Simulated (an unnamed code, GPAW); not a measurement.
# Cutoff, mesh and smearing for a 6-layer slab of Mo(110)

Wanted: a convergence study on the slab a 6-layer slab of Mo(110).

Main program and level: GPAW 26.7.0 and the unnamed code; unnamed-code plane waves; slab in vacuum with a dipole correction, relaxation, in the first sound run; inputs show where later runs differ.

### 1. Set-up

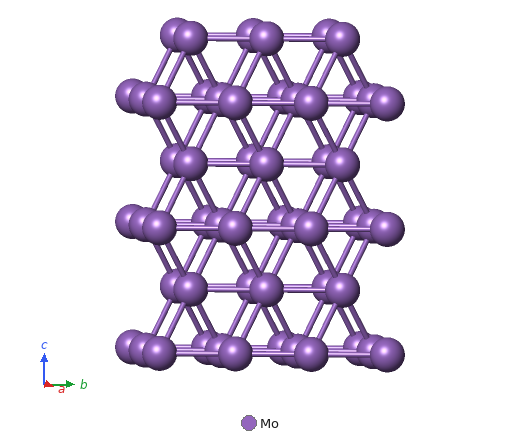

The cell as given, from the side, with the c axis up (molybdenum purple). 2×3×1 cells are drawn. Some periodic images of atoms are drawn too.

The cell holds 6 atoms: 6 Mo. Cell: a = 2.728 Å, b = 2.728 Å, c = 29.137 Å, α = 90.0°, β = 90.0°, γ = 70.5°. Vacuum lies along c.

### 2. Relaxation

The atoms are relaxed first, since the surface dipole, and with it the work function, follows the positions of the outer layers. The lowest 3 atoms are held at bulk positions and keep their forces.

Contents of input.yaml:

```yaml
crystal:
  lattice:
    - [2.2273863607, -1.575, 0.0]
    - [2.2273863607, 1.575, 0.0]
    - [0.0, 0.0, 29.1369318037]
  atoms:
    - { symbol: Mo, position: [0.0, 0.0, 0.3088863323] }
    - { symbol: Mo, position: [0.5, 0.5, 0.3853317994] }
    - { symbol: Mo, position: [0.0, 0.0, 0.4617772665] }
    - { symbol: Mo, position: [0.5, 0.5, 0.5382227335] }
    - { symbol: Mo, position: [0.0, 0.0, 0.6146682006] }
    - { symbol: Mo, position: [0.5, 0.5, 0.6911136677] }
kpoints:
  mp_grid: { grid: [12, 12, 1] }
hamiltonian:
  xc: pbe
scf:
  occupations: { method: fermi_dirac, width: 0.1 }
efield:
  axis: 3
  dipole_correction: true
  ramp_width: 0.05
relax:
  f_tol: 0.02
  max_steps: 60
  constraints: [{ sites: [0, 1, 2] }]
output:
  write_potential: true
  write_density: true
  volumetric_format: npy
```

On the command line:

```console
dft run input.yaml --threads 4 --pin off --max-ram 8192MiB --backend cpu --events-out ev --progress --plain --runs-dir out
```

Numbers of over 12 decimals in the logs are rounded to 6 here.

Output:

```text
Engine: dft, x86_64-unknown-linux-gnu
Pseudopotentials: kind: paw
Pseudopotential: Mo, paw, valence charge 14, recommended cutoff 420 eV (normal), Mo.paw
Functional definition: PBE
  parameter kappa = 0.804
  parameter beta = 0.066725
  exchange = pbe_x(kappa = kappa, mu = beta*pi^2/3)
  correlation = pbe_c(beta = beta)
Crystal: 6 atoms, lattice volume = 204.432 Å³
Basis set: ecut = 420 eV, 4059 PW (Γ), exchange–correlation on 40×40×400 points (8 copies of the dense FFT grid, shifted against one another)
Bands: 51, of which v1, the nominal top of the filled ones, is band 42 counted from 1 (41 counted from 0)
Symmetry: 4 space group operations
k-points: 43 of 144
Non-local potential: Mo, projectors of the file, l = 0: 3, l = 1: 2, l = 2: 2, l = 3: 1
PAW form: soft (Blöchl's): semilocal exchange-correlation on the pseudo side does not see the compensation charge
PAW one-centre angular grid: Mo, 590 points (default); XC on 64 Gauss nodes
Initial density: superposition of atomic densities (neutral atoms: chi_scale 0, normalization atom), corrected by the library's trained network
Initial wavefunctions: pseudopotential atomic-orbital guess
Functional: x = pbe(κ = 0.804, μ = 0.219515), c = pbe(β = 0.066725)
SCF iter   1: F=—  HF=-29733.715988 eV  |F-HF|=—  |Δ(HF+E_count)|=         —  Δρ=4.11e-3  dr2=2.80e-1  ethr=1.77e-3  p=0.000 e·Å  D=1.63e-13 V/Å  ΔV_dip=-0.00 eV  dr2_dipole=3.06e-8  V_vac-E_F(+/−)=4.87/4.87 eV  ⟨swp⟩=8.8  Hψ=22636  notcnv=0  defer=34
efield: sawtooth ramp at fractional position 0.9750 (placed from the atoms, in the widest stretch of the axis that holds none; the zero of the levels goes with the place), width 0.0500; the density the first Hamiltonian is built on has a dipole p = 0.000 e·Å; the dipole correction subtracts the counter field D = 1.63e-13 V/Å, which shifts the + side's vacuum level by -0.00 eV against the − side's; the planar-averaged density in the ramp window peaks in size at 1.5e-5 e/Å³
automatic band count: the SCF goes on with 60 bands, as 51 were too few: the levels above may hold too much charge
preconditioner: auto → LDOS  [metal: Δε(μ)=0.036 eV  Ē_g=5.392 eV  σ=0.100 eV  W_gap=0.09  n_scr=20 (ndim 8)  ℏωp=15.6 eV  f_vac=0.485  D(μ)=4.39/eV (n_scr^D=18)  β→1.0]
SCF iter   2: F=—  HF=-29733.710824 eV  |F-HF|=—  |Δ(HF+E_count)|=   5.16e-3  Δρ=2.16e-3  dr2=3.79e-2  ethr=3.34e-4  p=0.000 e·Å  D=3.47e-6 V/Å  ΔV_dip=-0.00 eV  dr2_dipole=1.08e-7  V_vac-E_F(+/−)=4.68/4.68 eV  ⟨swp⟩=1.8  Hψ=3140  notcnv=0  defer=44
SCF iter   3: F=—  HF=-29733.707470 eV  |F-HF|=—  |Δ(HF+E_count)|=   3.35e-3  Δρ=3.90e-4  dr2=1.26e-3  ethr=4.52e-5  p=0.000 e·Å  D=9.49e-7 V/Å  ΔV_dip=-0.00 eV  dr2_dipole=7.23e-9  V_vac-E_F(+/−)=4.70/4.70 eV  ⟨swp⟩=2.0  Hψ=3235  notcnv=0  defer=44
SCF iter   4: F=—  HF=-29733.707315 eV  |F-HF|=—  |Δ(HF+E_count)|=   1.56e-4  Δρ=1.10e-4  dr2=4.60e-5  ethr=1.50e-6  p=0.000 e·Å  D=9.55e-7 V/Å  ΔV_dip=-0.00 eV  dr2_dipole=1.84e-9  V_vac-E_F(+/−)=4.68/4.68 eV  ⟨swp⟩=2.1  Hψ=3453  notcnv=0  defer=44
SCF iter   5: F=—  HF=-29733.707322 eV  |F-HF|=—  |Δ(HF+E_count)|=   7.78e-6  Δρ=5.45e-5  dr2=2.11e-5  ethr=5.48e-8  p=0.000 e·Å  D=6.28e-8 V/Å  ΔV_dip=-0.00 eV  dr2_dipole=1.75e-10  V_vac-E_F(+/−)=4.68/4.68 eV  ⟨swp⟩=3.2  Hψ=4521  notcnv=0  defer=44
SCF iter   6: F=-29733.707322 eV  HF=-29733.707323 eV  |F-HF|=4.23e-7  |Δ(HF+E_count)|=   2.78e-7  Δρ=1.46e-5  dr2=1.60e-6  ethr=1.19e-8  p=-0.000 e·Å  D=-5.45e-8 V/Å  ΔV_dip=0.00 eV  dr2_dipole=1.72e-13  V_vac-E_F(+/−)=4.67/4.67 eV  ⟨swp⟩=12.8  Hψ=20426  notcnv=0
SCF 1 converged in 6 iterations: F = -29733.707322 eV  dr2 = 1.60e-6
  greatest PAW one-centre occupation: 0.998 electrons in one spin orbital (limit 2), on the Mo atom at site 5 (counted from 0), in its partial waves of l = 0
relax step   1: F+E_penalty+E_count = -29733.70732216 eV  Δ(F+E_penalty+E_count) = +0.000e0 eV  max|allowed force component| = 6.795e-1 eV/Å  Δτ_max = 0.0000 Å  (6 SCF iters, dr2 threshold 1.00e-5 eV, accepted)
Bands: 60, of which v1, the nominal top of the filled ones, is band 42 counted from 1 (41 counted from 0)
Initial density: handed on by an earlier stage of this run
Initial wavefunctions: those handed on with the density
iter 1 solved again at ethr=7.16e-4 eV; its pass at ethr=3.10e-3 eV (dr2=6.01e-1 eV) is discarded
SCF iter   1: F=—  HF=-29733.725800 eV  |F-HF|=—  |Δ(HF+E_count)|=         —  Δρ=8.76e-3  dr2=7.00e-1  ethr=7.16e-4  p=0.000 e·Å  D=1.31e-6 V/Å  ΔV_dip=-0.00 eV  dr2_dipole=1.08e-1  V_vac-E_F(+/−)=4.68/4.68 eV  ⟨swp⟩=1.3  Hψ=8837  notcnv=0  defer=62
efield: sawtooth ramp at fractional position 0.9750 (handed on by an earlier solve), width 0.0500; the density the first Hamiltonian is built on has a dipole p = 0.000 e·Å; the dipole correction subtracts the counter field D = 1.31e-6 V/Å, which shifts the + side's vacuum level by -0.00 eV against the − side's; the planar-averaged density in the ramp window peaks in size at 3.1e-6 e/Å³
eigensolver tolerance schedule calibrated: the retry pair's looser diagonalisation under-reported the residual by θ = 0.14 (0.22/decade); ethr = c·dr2/N_el runs at the constant in force after the calibration composes with the one it found (an armed cap, an earlier calibration), c = 2.0e-2
preconditioner: auto → LDOS  [metal: Δε(μ)=0.034 eV  Ē_g=5.447 eV  σ=0.100 eV  W_gap=0.09  n_scr=20 (ndim 8)  ℏωp=15.6 eV  f_vac=0.490  D(μ)=4.15/eV (n_scr^D=16)  β→1.0]
SCF iter   2: F=—  HF=-29733.706513 eV  |F-HF|=—  |Δ(HF+E_count)|=   1.93e-2  Δρ=4.29e-3  dr2=1.49e-1  ethr=1.70e-4  p=0.008 e·Å  D=7.18e-3 V/Å  ΔV_dip=-0.21 eV  dr2_dipole=1.88e-4  V_vac-E_F(+/−)=4.45/4.66 eV  ⟨swp⟩=3.6  Hψ=5220  notcnv=0  defer=62
SCF iter   3: F=—  HF=-29733.693668 eV  |F-HF|=—  |Δ(HF+E_count)|=   1.28e-2  Δρ=1.64e-3  dr2=1.93e-2  ethr=3.64e-5  p=0.005 e·Å  D=4.78e-3 V/Å  ΔV_dip=-0.14 eV  dr2_dipole=6.19e-7  V_vac-E_F(+/−)=4.52/4.65 eV  ⟨swp⟩=2.8  Hψ=5307  notcnv=0  defer=62
SCF iter   4: F=—  HF=-29733.690282 eV  |F-HF|=—  |Δ(HF+E_count)|=   3.39e-3  Δρ=3.71e-4  dr2=8.28e-4  ethr=4.71e-6  p=0.007 e·Å  D=5.97e-3 V/Å  ΔV_dip=-0.17 eV  dr2_dipole=1.52e-5  V_vac-E_F(+/−)=4.48/4.65 eV  ⟨swp⟩=2.9  Hψ=4816  notcnv=0  defer=65
SCF iter   5: F=—  HF=-29733.690267 eV  |F-HF|=—  |Δ(HF+E_count)|=   1.54e-5  Δρ=1.19e-4  dr2=6.38e-5  ethr=2.02e-7  p=0.007 e·Å  D=6.33e-3 V/Å  ΔV_dip=-0.18 eV  dr2_dipole=2.82e-6  V_vac-E_F(+/−)=4.47/4.65 eV  ⟨swp⟩=3.1  Hψ=4699  notcnv=0  defer=65
[...]
preconditioner: auto → LDOS  [metal: Δε(μ)=0.058 eV  Ē_g=5.402 eV  σ=0.100 eV  W_gap=0.14  n_scr=20 (ndim 8)  ℏωp=15.6 eV  f_vac=0.486  D(μ)=4.16/eV (n_scr^D=16)  β→1.0]
SCF iter   2: F=—  HF=-29733.740332 eV  |F-HF|=—  |Δ(HF+E_count)|=   4.40e-3  Δρ=2.49e-3  dr2=5.94e-2  ethr=2.95e-4  p=0.005 e·Å  D=4.16e-3 V/Å  ΔV_dip=-0.12 eV  dr2_dipole=2.45e-3  V_vac-E_F(+/−)=4.54/4.67 eV  ⟨swp⟩=2.0  Hψ=3608  notcnv=0  defer=63
SCF iter   3: F=—  HF=-29733.735907 eV  |F-HF|=—  |Δ(HF+E_count)|=   4.42e-3  Δρ=8.19e-4  dr2=4.89e-3  ethr=7.07e-5  p=0.005 e·Å  D=4.76e-3 V/Å  ΔV_dip=-0.14 eV  dr2_dipole=2.15e-4  V_vac-E_F(+/−)=4.52/4.66 eV  ⟨swp⟩=2.0  Hψ=3454  notcnv=0  defer=63
SCF iter   4: F=—  HF=-29733.735209 eV  |F-HF|=—  |Δ(HF+E_count)|=   6.98e-4  Δρ=2.00e-4  dr2=1.97e-4  ethr=5.82e-6  p=0.005 e·Å  D=4.20e-3 V/Å  ΔV_dip=-0.12 eV  dr2_dipole=4.61e-5  V_vac-E_F(+/−)=4.54/4.66 eV  ⟨swp⟩=2.9  Hψ=4248  notcnv=0  defer=63
SCF iter   5: F=—  HF=-29733.735203 eV  |F-HF|=—  |Δ(HF+E_count)|=   5.37e-6  Δρ=9.48e-5  dr2=4.11e-5  ethr=2.35e-7  p=0.005 e·Å  D=4.04e-3 V/Å  ΔV_dip=-0.12 eV  dr2_dipole=4.03e-6  V_vac-E_F(+/−)=4.54/4.66 eV  ⟨swp⟩=2.5  Hψ=3830  notcnv=0  defer=63
SCF iter   6: F=—  HF=-29733.735130 eV  |F-HF|=—  |Δ(HF+E_count)|=   7.33e-5  Δρ=4.92e-5  dr2=1.04e-5  ethr=4.90e-8  p=0.004 e·Å  D=3.88e-3 V/Å  ΔV_dip=-0.11 eV  dr2_dipole=1.12e-7  V_vac-E_F(+/−)=4.55/4.66 eV  ⟨swp⟩=2.1  Hψ=3186  notcnv=0  defer=63
SCF iter   7: F=—  HF=-29733.735131 eV  |F-HF|=—  |Δ(HF+E_count)|=   4.73e-7  Δρ=1.47e-5  dr2=1.55e-6  ethr=1.24e-8  p=0.004 e·Å  D=3.80e-3 V/Å  ΔV_dip=-0.11 eV  dr2_dipole=8.41e-8  V_vac-E_F(+/−)=4.55/4.66 eV  ⟨swp⟩=2.1  Hψ=3231  notcnv=0  defer=63
SCF iter   8: F=—  HF=-29733.735131 eV  |F-HF|=—  |Δ(HF+E_count)|=   1.05e-7  Δρ=3.60e-6  dr2=1.04e-7  ethr=1.84e-9  p=0.004 e·Å  D=3.77e-3 V/Å  ΔV_dip=-0.11 eV  dr2_dipole=2.09e-8  V_vac-E_F(+/−)=4.55/4.66 eV  ⟨swp⟩=2.0  Hψ=3519  notcnv=0  defer=63
SCF iter   9: F=-29733.735131 eV  HF=-29733.735131 eV  |F-HF|=1.80e-9  |Δ(HF+E_count)|=   2.39e-8  Δρ=1.34e-6  dr2=8.90e-9  ethr=1.19e-10  p=0.004 e·Å  D=3.75e-3 V/Å  ΔV_dip=-0.11 eV  dr2_dipole=1.15e-10  V_vac-E_F(+/−)=4.55/4.66 eV  ⟨swp⟩=10.8  Hψ=17255  notcnv=0
SCF 3 converged in 9 iterations: F = -29733.735131 eV  dr2 = 8.90e-9
relax step   3: F+E_penalty+E_count = -29733.73513069 eV  Δ(F+E_penalty+E_count) = -2.781e-2 eV  max|allowed force component| = 7.766e-2 eV/Å  Δτ_max = 0.0509 Å  (9 SCF iters, accepted)
[...]
relax step   4: F+E_penalty+E_count = -29733.73543602 eV  Δ(F+E_penalty+E_count) = -3.053e-4 eV  max|allowed force component| = 2.365e-2 eV/Å  Δτ_max = 0.0065 Å  (5 SCF iters, accepted)
SCF iter   1: F=—  HF=-29733.735536 eV  |F-HF|=—  |Δ(HF+E_count)|=         —  Δρ=1.28e-4  dr2=1.22e-4  ethr=6.30e-7  p=0.004 e·Å  D=3.44e-3 V/Å  ΔV_dip=-0.10 eV  dr2_dipole=1.89e-5  V_vac-E_F(+/−)=4.56/4.66 eV  ⟨swp⟩=2.0  Hψ=4070  notcnv=0  defer=63
efield: sawtooth ramp at fractional position 0.9750 (handed on by an earlier solve), width 0.0500; the density the first Hamiltonian is built on has a dipole p = 0.004 e·Å; the dipole correction subtracts the counter field D = 3.44e-3 V/Å, which shifts the + side's vacuum level by -0.10 eV against the − side's; the planar-averaged density in the ramp window peaks in size at 3.7e-6 e/Å³
preconditioner: auto → LDOS  [metal: Δε(μ)=0.044 eV  Ē_g=5.401 eV  σ=0.100 eV  W_gap=0.11  n_scr=20 (ndim 8)  ℏωp=15.6 eV  f_vac=0.486  D(μ)=4.19/eV (n_scr^D=16)  β→1.0]
SCF iter   2: F=—  HF=-29733.735527 eV  |F-HF|=—  |Δ(HF+E_count)|=   9.01e-6  Δρ=6.21e-5  dr2=3.14e-5  ethr=1.45e-7  p=0.004 e·Å  D=3.45e-3 V/Å  ΔV_dip=-0.10 eV  dr2_dipole=1.46e-6  V_vac-E_F(+/−)=4.56/4.66 eV  ⟨swp⟩=2.1  Hψ=3538  notcnv=0  defer=63
SCF iter   3: F=—  HF=-29733.735459 eV  |F-HF|=—  |Δ(HF+E_count)|=   6.89e-5  Δρ=2.54e-5  dr2=4.49e-6  ethr=3.74e-8  p=0.004 e·Å  D=3.44e-3 V/Å  ΔV_dip=-0.10 eV  dr2_dipole=1.44e-8  V_vac-E_F(+/−)=4.56/4.66 eV  ⟨swp⟩=2.0  Hψ=3504  notcnv=0  defer=63
SCF iter   4: F=—  HF=-29733.735458 eV  |F-HF|=—  |Δ(HF+E_count)|=   6.75e-7  Δρ=4.66e-6  dr2=1.06e-7  ethr=5.34e-9  p=0.004 e·Å  D=3.44e-3 V/Å  ΔV_dip=-0.10 eV  dr2_dipole=1.78e-10  V_vac-E_F(+/−)=4.56/4.66 eV  ⟨swp⟩=3.3  Hψ=4960  notcnv=0  defer=63
SCF iter   5: F=-29733.735458 eV  HF=-29733.735458 eV  |F-HF|=3.47e-9  |Δ(HF+E_count)|=   5.13e-9  Δρ=1.01e-6  dr2=2.95e-9  ethr=1.19e-10  p=0.004 e·Å  D=3.44e-3 V/Å  ΔV_dip=-0.10 eV  dr2_dipole=3.42e-10  V_vac-E_F(+/−)=4.56/4.66 eV  ⟨swp⟩=10.3  Hψ=16776  notcnv=0
SCF 5 converged in 5 iterations: F = -29733.735458 eV  dr2 = 2.95e-9
relax step   5: F+E_penalty+E_count = -29733.73545784 eV  Δ(F+E_penalty+E_count) = -2.182e-5 eV  max|allowed force component| = 4.383e-4 eV/Å  Δτ_max = 0.0020 Å  (5 SCF iters, accepted)
NSCF: frozen V_eff on 43 k-points
the band table was solved once a step of the walk had ended and its energy, with any forces and stress, was formed, with the checks that follow a solve (12808 applications of the Hamiltonian). They found nothing against the state; the energy, forces and stress were not computed again (output.eigenvalues in the input reference)
SCF converged after 5 iterations
Free energy (F): -29733.735458 eV
Harris-Foulkes:  -29733.735458 eV  (|F-HF|=3.47e-9)
Internal energy: -29733.590229 eV  (E = F + TS)
E sigma→0 (E₀):  -29733.662844 eV
Entropy (-TS):   -0.145229 eV (-24.205 meV/atom)
Fermi energy:    7.259245 eV
Dipole field:    D = 0.003465 V/Å  (p = 0.003915 e·Å, saw-weighted, corrected)
Work function:   Φ+ = 4.5601 eV   Φ− = 4.6611 eV
Levels:          The Fermi level and band energies are counted from a zero that moves with the ramp; work functions are not
--- Per-component energies (eV) ---
  E_band       = -1483.918157
  E_kinetic    = 2640.516458
  E_local      = -136310.768985  (includes V_loc(G=0)·N_el)
  E_nonlocal   = 858.077618
  E_hartree    = 66780.923948
  E_xc         = -1097.736262
  E_vxc        = -1369.676139  (∫ρ·V_xc dr)
  E_paw        = -19207.721031  (= ΣΔE_a)
  E_vpaw       = -863.923833  (= ΣTr[D̂ρ^β])
  E_aug_tail   = 0.000253  (compensation charges beyond the density's cutoff)
  E_efield     = 0.000007  (sawtooth field / dipole correction)
  E_vefield    = -0.000702  (∫n·V_field dr)
  E_ewald      = 56603.117764
  E_smearing   = -0.145229  (= −TS)
  E_closure    = -0.000000  (closes the sum)
  Σ components = -29733.735458   (vs F -29733.735458, Δ=0.00e0)
--- Forces (eV/Å), atoms counted from 1 ---
  atom   1  Mo     0.00000000     0.00000000     0.54680925
  atom   2  Mo     0.00000000    -0.00000000    -0.65805219
  atom   3  Mo     0.00000000     0.00000000     0.11055011
  atom   4  Mo     0.00000000    -0.00000000    -0.00005022
  atom   5  Mo     0.00000000     0.00000000     0.00030956
  atom   6  Mo     0.00000000     0.00000000     0.00043829
  max |Σ_I F_I| component: 4.80e-6 eV/Å
--- Band table (eV; the first three rows and the last of 43) ---
  k-point 0: bands = [... 38 lower, 5.8888, 6.0011, 6.1366, 6.7329, 6.7809, 7.8565, 7.8593, 8.4211, ... 14 higher]
  k-point 1: bands = [... 38 lower, 5.7759, 6.0676, 6.3530, 6.4194, 7.0162, 7.3837, 7.8627, 8.1255, ... 14 higher]
  k-point 2: bands = [... 38 lower, 5.6747, 5.8102, 6.4001, 6.5898, 6.9091, 7.0284, 7.6411, 8.1457, ... 14 higher]
  k-point 42: bands = [... 38 lower, 7.5705, 7.6398, 7.9373, 8.2460, 8.3347, 8.6806, 9.2664, 9.4435, ... 14 higher]
--- Relaxed structure (5 steps of the walk, 4 accepted, 0 SCFs on fresh bases) ---
  F+E_penalty+E_count = -29733.73545784 eV   max|allowed force component| = 4.383e-4 eV/Å
  atoms:
    - { symbol: Mo, position: [0.0, 0.0, 0.308886] }
    - { symbol: Mo, position: [0.5, 0.5, 0.385332] }
    - { symbol: Mo, position: [0.0, 0.0, 0.461777] }
    - { symbol: Mo, position: [0.5, 0.5, 0.538782] }
    - { symbol: Mo, position: [-7.700241238849886e-19, 7.700241238849886e-19, 0.616168] }
    - { symbol: Mo, position: [0.5, 0.5, 0.689561] }
```

Run time: 30 s. Hardware: 4 threads of AMD EPYC 9R14 (Zen 4), shared host; peak memory 0.84 GiB; 1.9 min of CPU time.

The steps of the relaxation:

| step | energy less that of the first step (eV) | largest force component (eV/Å) |
| --- | --- | --- |
| 1 | 0.0000 | 0.6795 |
| 2 | 0.0170 | 0.9010 |
| 3 | -0.0278 | 0.0777 |
| 4 | -0.0281 | 0.0237 |
| 5 | -0.0281 | 0.0004 |

Relaxation step 2 was tried and not accepted.

Forces are held to the 4 operations that the run works with; a distortion that breaks them can't arise in this run.

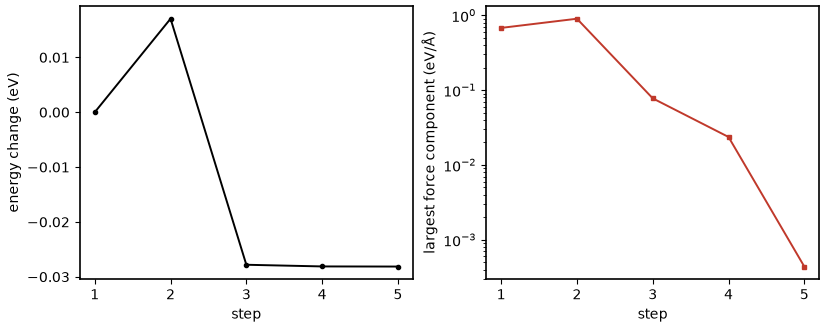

Energy and largest force along the relaxation.

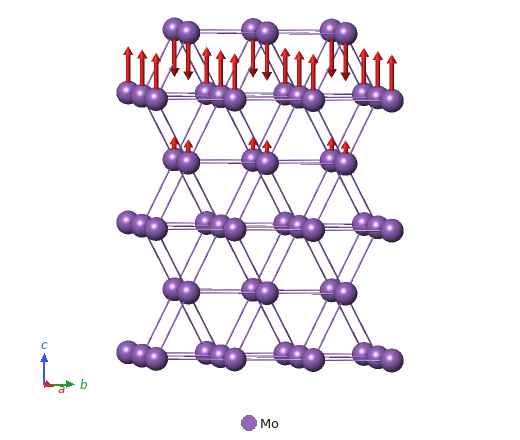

Displacements in the relaxation, exaggerated; the longest in the cell stands for 0.05 Å. 2×3×1 cells are drawn. Some periodic images of atoms are drawn too.

The atoms that moved most (Å):

| atom | dx | dy | dz | length |
| --- | --- | --- | --- | --- |
| Mo6 | 0.000 | 0.000 | -0.045 | 0.045 |
| Mo5 | 0.000 | 0.000 | 0.044 | 0.044 |
| Mo4 | 0.000 | 0.000 | 0.016 | 0.016 |

Final coordinates:

```xyz
6
Lattice="2.2274 -1.5750 0.0000 2.2274 1.5750 0.0000 0.0000 0.0000 29.1369" Properties=species:S:1:pos:R:3
Mo    0.0000    0.0000    9.0000
Mo    2.2274    0.0000   11.2274
Mo    0.0000    0.0000   13.4548
Mo    2.2274    0.0000   15.6984
Mo    0.0000    0.0000   17.9532
Mo    2.2274    0.0000   20.0917
```

Numbers from this step:

- free energy: -29733.7355 eV
- smearing term TS: 0.1452 eV
- symmetry operations: 4
- upper work function: 4.560 eV
- lower work function: 4.661 eV
- dipole along the normal: 0.003915 e·Å
- dipole field: 0.003465 V/Å
- vacuum level above: 11.82 eV
- vacuum level below: 11.92 eV

The electrostatic potential energy of an electron (with the applied field's), less the Fermi level, planar mean oscillates, so the rows of the table below give means over windows of 2.26 Å about each position, cut where the curve ends. Its maxima inside the range that stand out by 2 % of the span (Å: eV): 10.1: -2.26, 12.4: -2.34, 14.6: -2.04, 16.8: -2.21, 19.1: -3.22. Its minima: 9.0: -23.3, 11.2: -23.8, 13.4: -23.5, 15.7: -23.6, 17.9: -23.7, 20.1: -23.4.

The electrostatic potential energy of an electron (with the applied field's), less the Fermi level, planar mean by z; means over each step:

| z (Å) | electrostatic potential energy of an electron (with the applied field's), less the Fermi level, planar mean (eV) |
| --- | --- |
| 1.13 | 4.65 |
| 3.39 | 4.66 |
| 5.65 | 4.60 |
| 7.91 | -4.95 |
| 10.17 | -12.9 |
| 12.43 | -13.0 |
| 14.69 | -12.7 |
| 16.95 | -12.7 |
| 19.21 | -13.8 |
| 21.47 | -1.61 |
| 23.73 | 4.53 |
| 25.99 | 4.56 |
| 28.25 | 4.57 |

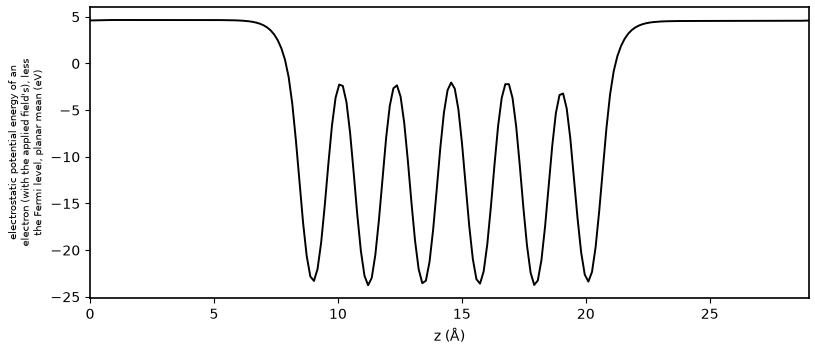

Electrostatic potential energy of an electron (with the applied field's), less the Fermi level, planar mean, plotted against z.

[end of part 1 of 3]

[Logs are printed without paths, hosts, clocks, repeated set-up lines and the standing remarks that a program may print on its own settings, such as how far it seeks lower states.]

[Hosts, paths, dates, database ids (printed as entryN), source tags and the programs' standing remarks are cut or masked in the printed files.]
